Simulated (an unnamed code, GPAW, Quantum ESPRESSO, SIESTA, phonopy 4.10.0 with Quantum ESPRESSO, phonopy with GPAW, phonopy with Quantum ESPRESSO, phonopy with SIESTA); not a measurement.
## BeSi (Pm-3m): modes at Γ in several programs

Is this structure of BeSi (Pm-3m) stable at the zone centre, and do the programs agree?

Method: DFT PBE, scalar-relativistic, plane waves, JTH PAW pseudopotentials (first level), in Quantum ESPRESSO 7.5.

The structure was built from a prototype and need not be the compound's stable phase.

### Step 1. Starting point

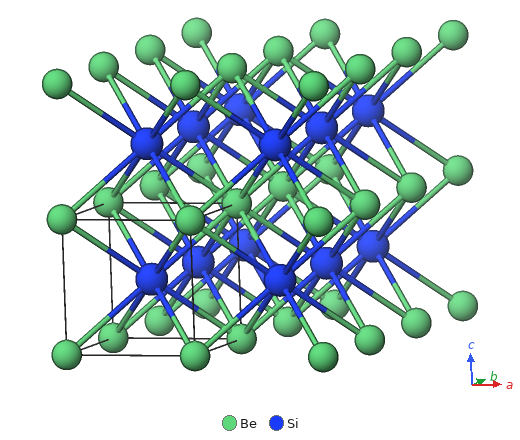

Start, viewed slightly off an axis; beryllium green, silicon blue. 2×3×2 cells are drawn. Some periodic images of atoms are drawn too.

### Step 2. A probe with smearing

A cheap run with smearing and empty bands tells whether the crystal has a gap, which sets the smearing width and the k meshes later on.

This step: DFT PBE, scalar-relativistic, plane waves, PAW; PAW set soft_1 (unnamed code).

input.yaml reads:

```yaml
crystal:
  lattice:
    - [2.79565653, 0.0, 0.0]
    - [0.0, 2.79565653, 0.0]
    - [0.0, 0.0, 2.79565653]
  atoms:
    - { symbol: Be, position: [0.0, 0.0, 0.0] }
    - { symbol: Si, position: [0.5, 0.5, 0.5] }
kpoints:
  mp_grid: { grid: [6, 6, 6] }
hamiltonian:
  xc: pbe
  pseudopotentials: { kind: paw, paw: { folder: soft_1 } }
scf:
  occupations: { method: gaussian, width: 0.1 }
output:
  forces: true
  stress: true
  eigenvalues: true
```

Run with:

```sh
$ dft run input.yaml --threads 2 --pin off --max-ram 5120MiB --backend cpu --events-out ev --progress --plain --runs-dir out
```

Numbers of over 12 decimals in the logs are rounded to 6 here.

The program printed:

```text
Engine: dft, aarch64-unknown-linux-gnu
Pseudopotentials: kind: paw
Pseudopotential: Be, paw, valence charge 2, recommended cutoff 420 eV (normal), soft_1/Be.paw
Pseudopotential: Si, paw, valence charge 4, recommended cutoff 420 eV (normal), soft_1/Si.paw
Functional definition: PBE
  parameter kappa = 0.804
  parameter beta = 0.066725
  exchange = pbe_x(kappa = kappa, mu = beta*pi^2/3)
  correlation = pbe_c(beta = beta)
Crystal: 2 atoms, lattice volume = 21.850 Å³
Basis set: ecut = 420 eV, 437 PW (Γ), exchange–correlation on 40×40×40 points (8 copies of the dense FFT grid, shifted against one another)
Bands: 7, of which v1, the nominal top of the filled ones, is band 3 counted from 1 (2 counted from 0)
Symmetry: 48 space group operations
Space group: Pm-3m (ITA 221), of the structure as read, at distance tolerance 2.8e-5 Å
k-points: 20 of 216
Non-local potential: Be, projectors of the file, l = 0: 2, l = 1: 2, l = 2: 1
[...]
E_vpaw       = -2.724779  (= ΣTr[D̂ρ^β])
  E_aug_tail   = 0.000039  (compensation charges beyond the density's cutoff)
  E_ewald      = -179.185648
  E_smearing   = -0.014686  (= −TS)
  E_closure    = 0.000000  (closes the sum)
  Σ components = -727.455856   (vs F -727.455856, Δ=0.00e0)
--- Forces (eV/Å), atoms counted from 1 ---
  atom   1  Be    -0.00000000     0.00000000     0.00000000
  atom   2  Si     0.00000000    -0.00000000     0.00000000
  max |Σ_I F_I| component: 1.56e-31 eV/Å
--- Stress (GPa, compression-positive) ---
        2.838218      -0.000000       0.000000
       -0.000000       2.838218      -0.000000
        0.000000      -0.000000       2.838218
  P = ⅓ Tr σ = 2.8382 GPa (28.382 kbar)
--- Band table (eV; the first three rows and the last of 20) ---
  k-point 0: bands = [-3.6687, 11.7667, 11.7667, 11.7667, 14.7402, 14.7402, 19.0923, ... 4 higher]
  k-point 1: bands = [-3.2020, 8.2000, 12.2406, 12.2406, 15.2181, 17.6376, 20.6294, ... 4 higher]
  k-point 2: bands = [-1.8450, 4.2222, 13.6550, 13.6550, 16.5542, 18.8428, 19.1990, ... 4 higher]
  k-point 19: bands = [8.3929, 8.3929, 8.3929, 8.9855, 8.9855, 8.9855, 9.0912, ... 4 higher]
[key lines of the parts left out:]
SCF converged after 6 iterations
Free energy (F): -727.455856 eV
Fermi energy:    10.052761 eV
```

Elapsed: 0.55 s, on 2 threads of Arm Neoverse N1, shared host; peak memory 0.23 GiB; 0.92 s of CPU time.

Numbers from this step:

* pressure: 2.838 GPa
* volume per atom: 10.92 Å³
* gap on the k-mesh: 0 eV

No gap opens on this mesh, so smearing is kept; the start stands at 2.8 GPa.

### Step 3. The level's own cell, Quantum ESPRESSO PBE

A level has its own equilibrium cell, which is sought here; levels that aren't relaxed below take the first one's cell. Plane waves with JTH PAW potentials: the basis doesn't move with the atoms and converges with the cutoff.

This step: DFT PBE, scalar-relativistic, plane waves, JTH PAW pseudopotentials (Quantum ESPRESSO 7.5).

relax.py reads:

```python
import os
import numpy as np
from ase.io import read, write
from ase.calculators.espresso import Espresso, EspressoProfile
from ase.constraints import FixSymmetry
from ase.optimize import BFGS
from ase.filters import FrechetCellFilter

def calculator(label):
    return Espresso(profile=EspressoProfile(command='mpirun -n 2 pw.x -nk 2', pseudo_dir=os.path.abspath('pseudo')), directory=label,
                    pseudopotentials={'Be': 'Be.upf', 'Si': 'Si.upf'}, kpts=(16, 16, 16),
                    input_data=dict(ecutwfc=68.0, ecutrho=340.0, occupations='smearing', smearing='fd', degauss=0.00735, conv_thr=1e-10,
                                    mixing_beta=0.7, electron_maxstep=200, tprnfor=True, tstress=True))

atoms = read('POSCAR')
atoms.set_constraint(FixSymmetry(atoms, symprec=1e-3))
atoms.calc = calculator('relax')
opt = BFGS(FrechetCellFilter(atoms), trajectory='relax.traj')
if not opt.run(fmax=0.002, steps=80):
    raise RuntimeError('relaxation not converged')
print('cell', atoms.cell.cellpar().round(4), 'volume per atom', round(atoms.get_volume() / len(atoms), 4))
```

POSCAR reads:

```
Be Si
 1.0000000000000000
     2.7956565300000000    0.0000000000000000    0.0000000000000000
     0.0000000000000000    2.7956565300000000    0.0000000000000000
     0.0000000000000000    0.0000000000000000    2.7956565300000000
 Be  Si 
   1   1
Direct
  0.0000000000000000  0.0000000000000000  0.0000000000000000
  0.5000000000000000  0.5000000000000000  0.5000000000000000
```

Run with:

```sh
$ python relax.py
```

The program printed:

```text
[clock times left out]
Step          Energy          fmax
BFGS:    0    -1036.616073        0.302130
BFGS:    1    -1036.619783        0.257267
BFGS:    2    -1036.630137        0.010310
BFGS:    3    -1036.630167        0.000378
cell [ 2.838  2.838  2.838 90.    90.    90.   ] volume per atom 11.4296
```

Step by step:

```
step  energy less that of the first step (eV)  volume (Å³)
   1                                   0.0000        21.85
   2                                  -0.0037        21.99
   3                                  -0.0141        22.82
   4                                  -0.0141        22.86
```

```
conventional cell, symmetrised  before  after  change
                         a (Å)   2.796  2.838  +1.5 %
                         b (Å)   2.796  2.838  +1.5 %
                         c (Å)   2.796  2.838  +1.5 %
              volume (Å³/atom)   10.92  11.43  +4.6 %
```

Final coordinates:

```xyz
2
Lattice="2.8380 0.0000 0.0000 0.0000 2.8380 0.0000 0.0000 0.0000 2.8380" Properties=species:S:1:pos:R:3 pbc="T T T"
Be    0.0000    0.0000    0.0000
Si    1.4190    1.4190    1.4190
```

Worked out from the results:

```
volume per atom : 11.43 Å³
```

The cutoff is raised for this step, since the stress converges more slowly than the forces and a low one would shrink the cell.

### Step 4. Forces on displaced atoms, Quantum ESPRESSO PBE (own cell)

At the zone centre all cells move alike, so single atoms of the unit cell are moved, by 0.02 Å along the few directions that symmetry leaves unlike.

forces.py reads:

```python
import os
import numpy as np
from ase.io import read, write
from ase.calculators.espresso import Espresso, EspressoProfile
from glob import glob

def calculator(label):
    return Espresso(profile=EspressoProfile(command='mpirun -n 2 pw.x -nk 2', pseudo_dir=os.path.abspath('pseudo')), directory=label,
                    pseudopotentials={'Be': 'Be.upf', 'Si': 'Si.upf'}, kpts=(16, 16, 16),
                    input_data=dict(ecutwfc=50.0, ecutrho=250.0, occupations='smearing', smearing='fd', degauss=0.00735, conv_thr=1e-10,
                                    mixing_beta=0.7, electron_maxstep=200, tprnfor=True, tstress=False))

forces = []
for name in sorted(glob('POSCAR-*')):
    atoms = read(name, format='vasp')
    atoms.calc = calculator(name.replace('POSCAR', 'disp'))
    forces.append(atoms.get_forces())
    print(name, 'energy', round(atoms.get_potential_energy(), 6), 'eV  largest force', round(float(abs(forces[-1]).max()), 5), 'eV/A', flush=True)
np.save('forces.npy', np.array(forces))
```

POSCAR reads:

```
Be Si
 1.0000000000000000
     2.8380499000000001    0.0000000000000000    0.0000000000000000
     0.0000000000000000    2.8380499000000001    0.0000000000000000
     0.0000000000000000    0.0000000000000000    2.8380499000000001
 Be  Si 
   1   1
Direct
  0.0000000000000000  0.0000000000000000  0.0000000000000000
  0.5000000000000000  0.5000000000000000  0.5000000000000000
```

displace.py reads:

```python
import phonopy
from phonopy.interface.calculator import read_crystal_structure, write_supercells_with_displacements

cell, info = read_crystal_structure('POSCAR', interface_mode='vasp')
ph = phonopy.Phonopy(cell, supercell_matrix=[1, 1, 1], primitive_matrix='P')
ph.generate_displacements(distance=0.02)
write_supercells_with_displacements('vasp', ph.supercell, ph.supercells_with_displacements)
ph.save('phonopy_disp.yaml')
print(len(ph.supercells_with_displacements), 'displaced supercells of', len(ph.supercell), 'atoms')
```

Run with:

```sh
$ python displace.py
$ python forces.py
```

The program printed:

```text
POSCAR-001 energy -1036.617745 eV  largest force 0.06089 eV/A
POSCAR-002 energy -1036.618101 eV  largest force 0.04504 eV/A
```

The largest force components lie between 0.045 and 0.061 eV/Å. Moving one of two atoms equals moving the other the opposite way, so to first order the two forces should match; they don't, which points to a grid ripple or an electronic state that jumps, and the modes from them can't be trusted.

### Step 5. From forces to phonons, Quantum ESPRESSO PBE (own cell)

Forces over shifts give the constants, symmetry fills in the rest, and the drift of the forces is removed so that the acoustic modes vanish at Γ.

phonons.py reads:

```python
import numpy as np
import phonopy

ph = phonopy.load('phonopy_disp.yaml', produce_fc=False, is_nac=False)
f = np.load('forces.npy')
ph.forces = f - f.mean(axis=1, keepdims=True)
ph.produce_force_constants()
ph.symmetrize_force_constants()
ph.run_qpoints([[0, 0, 0]])
print('THz', np.round(ph.qpoints.frequencies[0], 3))
ph.set_irreps([0, 0, 0], degeneracy_tolerance=0.05)
ph.show_irreps()
```

Run with:

```sh
$ python phonons.py
```

The program printed:

```text
THz [-0.     0.     0.     9.739  9.739  9.739]

-------------------------------
  Irreducible representations
-------------------------------
q-point: [0. 0. 0.]
Point group: m-3m
Point group at q-point: m-3m

Original rotation matrices:

     1         2         3         4         5         6
 --------  --------  --------  --------  --------  --------
  1  0  0  -1  0  0   0 -1  0   0  1  0  -1  0  0   1  0  0
  0  1  0   0 -1  0   1  0  0  -1  0  0   0 -1  0   0  1  0
  0  0  1   0  0 -1   0  0  1   0  0 -1   0  0  1   0  0 -1

     7         8         9        10        11        12
 --------  --------  --------  --------  --------  --------
  0  1  0   0 -1  0   1  0  0  -1  0  0   0 -1  0   0  1  0
 -1  0  0   1  0  0   0 -1  0   0  1  0  -1  0  0   1  0  0
  0  0  1   0  0 -1   0  0 -1   0  0  1   0  0 -1   0  0  1

    13        14        15        16        17        18
 --------  --------  --------  --------  --------  --------
 -1  0  0   1  0  0   0  1  0   0 -1  0   0  0  1   0  0 -1
  0  1  0   0 -1  0   1  0  0  -1  0  0   1  0  0  -1  0  0
  0  0 -1   0  0  1   0  0 -1   0  0  1   0  1  0   0 -1  0

    19        20        21        22        23        24
 --------  --------  --------  --------  --------  --------
  0  0  1   0  0 -1   0  0  1   0  0 -1   0  0  1   0  0 -1
  0 -1  0   0  1  0  -1  0  0   1  0  0   0  1  0   0 -1  0
  1  0  0  -1  0  0   0 -1  0   0  1  0  -1  0  0   1  0  0

    25        26        27        28        29        30
 --------  --------  --------  --------  --------  --------
  0  0 -1   0  0  1   0  0 -1   0  0  1   0  0 -1   0  0  1
  1  0  0  -1  0  0   0 -1  0   0  1  0  -1  0  0   1  0  0
  0 -1  0   0  1  0  -1  0  0   1  0  0   0  1  0   0 -1  0

    31        32        33        34        35        36
 --------  --------  --------  --------  --------  --------
  0  0 -1   0  0  1   0  1  0   0 -1  0   1  0  0  -1  0  0
[...]
37        38        39        40        41        42
 --------  --------  --------  --------  --------  --------
[...]
43        44        45        46        47        48
 --------  --------  --------  --------  --------  --------
[...]
Transformation matrix:

 1.000  0.000  0.000
 0.000  1.000  0.000
 0.000  0.000  1.000

Rotation matrices after transformation matrix:

     E         i        C4        S4       C4^2       sgh
 --------  --------  --------  --------  --------  --------
[...]
C4        S4       C4^2       sgh       C2        sgd
 --------  --------  --------  --------  --------  --------
[...]
C4^2       sgh       C2        sgd       C3        S6
 --------  --------  --------  --------  --------  --------
[...]
C2        sgd       C3        S6        C4        S4
 --------  --------  --------  --------  --------  --------
[...]
C3        S6        C2        sgd       C3        S6
 --------  --------  --------  --------  --------  --------
[...]
C4        S4        C3        S6        C4        S4
 --------  --------  --------  --------  --------  --------
[...]
0  1  0   0 -1  0   0  0  1   0  0 -1   0  0  1   0  0 -1
  1  0  0  -1  0  0   1  0  0  -1  0  0   0 -1  0   0  1  0

    C3        S6        C2        sgd       C3        S6
 --------  --------  --------  --------  --------  --------
  0 -1  0   0  1  0  -1  0  0   1  0  0   0 -1  0   0  1  0
  0  0  1   0  0 -1   0  0  1   0  0 -1   0  0 -1   0  0  1
 -1  0  0   1  0  0   0  1  0   0 -1  0   1  0  0  -1  0  0

    C2        sgd       C3        S6        C4        S4
 --------  --------  --------  --------  --------  --------
 -1  0  0   1  0  0   0  1  0   0 -1  0   1  0  0  -1  0  0
  0  0 -1   0  0  1   0  0 -1   0  0  1   0  0 -1   0  0  1
  0 -1  0   0  1  0  -1  0  0   1  0  0   0  1  0   0 -1  0

Character table:

  1 (  -0.000): T1u
    ( 3,   0.0) ( 3, 180.0) ( 1,   0.0) ( 1, 180.0) ( 1, 180.0) ( 1,   0.0)
    ( 1,   0.0) ( 1, 180.0) ( 1, 180.0) ( 1,   0.0) ( 1, 180.0) ( 1,   0.0)
    ( 1, 180.0) ( 1,   0.0) ( 1, 180.0) ( 1,   0.0) ( 0,   0.0) ( 0,   0.0)
    ( 1, 180.0) ( 1,   0.0) ( 0,   0.0) ( 0,   0.0) ( 1,   0.0) ( 1, 180.0)
    ( 0,   0.0) ( 0,   0.0) ( 1, 180.0) ( 1,   0.0) ( 0,   0.0) ( 0,   0.0)
    ( 1,   0.0) ( 1, 180.0) ( 0,   0.0) ( 0,   0.0) ( 1,   0.0) ( 1, 180.0)
    ( 0,   0.0) ( 0,   0.0) ( 1, 180.0) ( 1,   0.0) ( 0,   0.0) ( 0,   0.0)
    ( 1, 180.0) ( 1,   0.0) ( 0,   0.0) ( 0,   0.0) ( 1,   0.0) ( 1, 180.0)

  4 (   9.739): T1u
    ( 3,   0.0) ( 3, 180.0) ( 1,   0.0) ( 1, 180.0) ( 1, 180.0) ( 1,   0.0)
    ( 1,   0.0) ( 1, 180.0) ( 1, 180.0) ( 1,   0.0) ( 1, 180.0) ( 1,   0.0)
    ( 1, 180.0) ( 1,   0.0) ( 1, 180.0) ( 1,   0.0) ( 0,   0.0) ( 0,   0.0)
    ( 1, 180.0) ( 1,   0.0) ( 0,   0.0) ( 0,   0.0) ( 1,   0.0) ( 1, 180.0)
    ( 0,   0.0) ( 0,   0.0) ( 1, 180.0) ( 1,   0.0) ( 0,   0.0) ( 0,   0.0)
    ( 1,   0.0) ( 1, 180.0) ( 0,   0.0) ( 0,   0.0) ( 1,   0.0) ( 1, 180.0)
    ( 0,   0.0) ( 0,   0.0) ( 1, 180.0) ( 1,   0.0) ( 0,   0.0) ( 0,   0.0)
    ( 1, 180.0) ( 1,   0.0) ( 0,   0.0) ( 0,   0.0) ( 1,   0.0) ( 1, 180.0)
```

Numbers from this step:

```
highest optical zone-centre mode (no LO-TO term) : 324.9 cm⁻¹
lowest optical zone-centre mode                  : 324.9 cm⁻¹
```

No LO-TO term; unit eigenvectors of the mass-weighted matrix. The modes at Γ (shares of kinetic energy by element, %):

```
mode  frequency (cm⁻¹)  symmetry  Be %  Si %
   1               0.0       T1u    24    76
   2               0.0       T1u    24    76
   3               0.0       T1u    24    76
   4             324.9       T1u    76    24
   5             324.9       T1u    76    24
   6             324.9       T1u    76    24
```

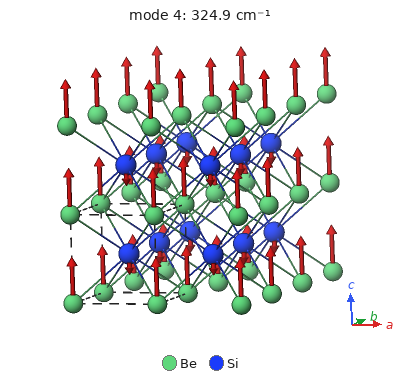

Displacement patterns of mode 4 at Γ; arrows are exaggerated. 2×3×2 cells are drawn. Some periodic images of atoms are drawn too.

The lowest optical mode at Γ lies at 325 cm⁻¹.

### Step 6. Displaced cells, GPAW PBE

Plane waves don't move with the atoms and converge with the cutoff; the PAW setups add fixed atomic parts.

This step: DFT PBE, scalar-relativistic, plane waves, GPAW PAW setups (GPAW 26.7.0).

forces.py reads:

```python
import os
import numpy as np
from ase.io import read, write
from gpaw import GPAW, PW, FermiDirac
from glob import glob
from ase.parallel import parprint, world

def calculator(label):
    return GPAW(mode=PW(650), xc='PBE', kpts={'size': (14, 14, 14), 'gamma': True}, occupations=FermiDirac(0.1),
                convergence={'forces': 1e-4, 'density': 1e-7}, maxiter=200, txt=label + '.txt')

forces = []
for name in sorted(glob('POSCAR-*')):
    atoms = read(name, format='vasp')
    atoms.calc = calculator(name.replace('POSCAR', 'disp'))
    forces.append(atoms.get_forces())
    parprint(name, 'energy', round(atoms.get_potential_energy(), 6), 'eV  largest force', round(float(abs(forces[-1]).max()), 5), 'eV/A', flush=True)
if world.rank == 0:
    np.save('forces.npy', np.array(forces))
```

POSCAR is that of step 4.

displace.py is that of step 4.

Run with:

```sh
$ python displace.py
$ mpirun -n 2 gpaw python forces.py
```

The program printed:

```text
POSCAR-001 energy -8.058531 eV  largest force 0.04605 eV/A
POSCAR-002 energy -8.058531 eV  largest force 0.04605 eV/A
```

Numbers from this step:

| Property | Result |
| --- | --- |
| net force left over, by displaced cell | 0, 0 eV/Å |

The largest force component is 0.046 eV/Å.

[end of part 1 of 2]

[Host names and launcher messages were left out of these logs when they were recorded.]

[Logs are printed without paths, hosts, clocks, repeated set-up lines and the standing remarks that a program may print on its own settings, such as how far it seeks lower states.]

[Hosts, paths, dates, database ids (printed as entryN), source tags and the programs' standing remarks are cut or masked in the printed files.]
